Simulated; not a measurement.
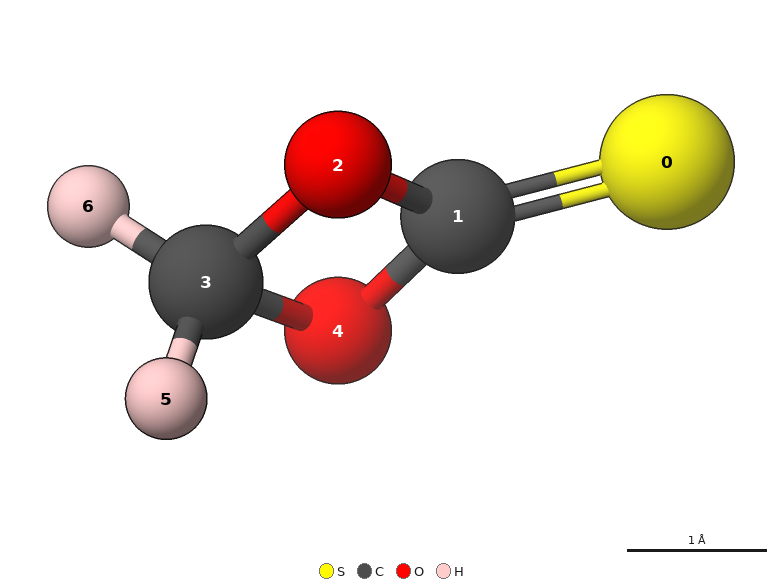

Starting geometry of the run. Atoms are numbered from 0, in the order of the input.

Input file:

```yaml
crystal:
  periodic: [false, false, false]
  atoms:
    - {symbol: S, position_ang: [-1.141736, -2.363250, -0.009016]}
    - {symbol: C, position_ang: [-0.441891, -0.931585, -0.007506]}
    - {symbol: O, position_ang: [-0.829748, 0.273740, -0.500886]}
    - {symbol: C, position_ang: [0.400581, 0.791852, -0.005678]}
    - {symbol: O, position_ang: [0.747074, -0.498112, 0.487594]}
    - {symbol: H, position_ang: [1.065850, 1.133776, -0.799926]}
    - {symbol: H, position_ang: [0.261071, 1.525479, 0.789717]}
basis:
  gaussian: {orbitals: def2-SVP}
hamiltonian: {xc: {name: r2SCAN}}
correlation: {method: rpa}
md: {timestep: 0.5 fs, n_steps: 30, ensemble: nve, temperature: 700, initial_velocities: maxwell_boltzmann, seed: 108}
```

Command:

```sh
dft run in.yaml --threads 2 --pin off --events-out ev --progress --plain --max-ram 4352MiB
```

Output:

```
Error: forces are implemented only for Hartree–Fock and Kohn–Sham states of molecules, for MP2, coupled cluster and FCI on these and for active spaces without a correction or with SC-NEVPT2: ask for no forces
```

The input was rejected before any iteration.

Cost: the run behind this (7 atoms in its input) lasted 0.05 s of wall time on 2 threads of AMD EPYC 9R45. The host was shared, so the time is rough. The program was a development build.
